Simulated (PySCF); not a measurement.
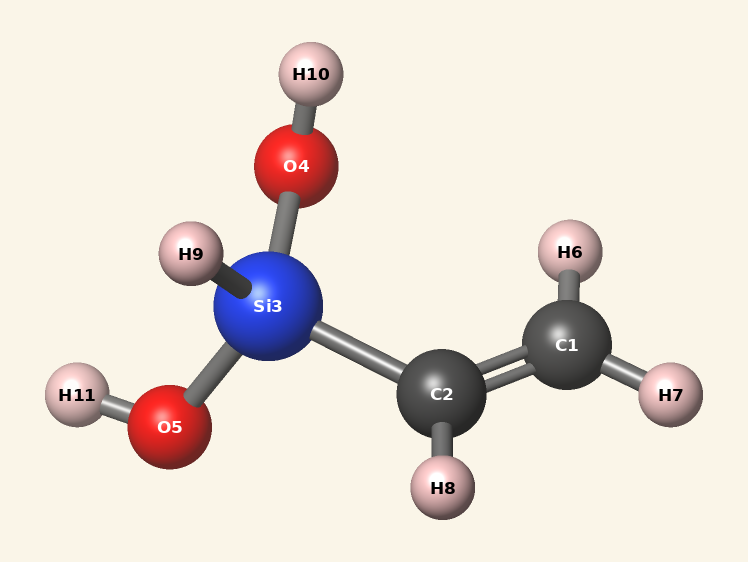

The computed structure is the end point of a PBE0-D3(BJ)/def2-SVP optimisation. No frequency run is at hand to confirm it as a minimum. Method: delta-SCF UKS SCAN, pcX-2 on the ionised atom, pcseg-1 elsewhere, spin-free X2C (PySCF 2.14.0).

Give the core-electron binding energies (to vacuum; p and d levels without spin–orbit splitting) of C1 1s, C2 1s, Si3 1s, Si3 2p, O4 1s.

```tsv
atom	level	binding energy (eV)
C1	1s	290.6
C2	1s	290.2
Si3	1s	1847.7
Si3	2p	107.8
O4	1s	538.6
```

Cost: the PySCF run behind this (11 atoms in its input) took 46 s (wall time) on one thread (processor not recorded).
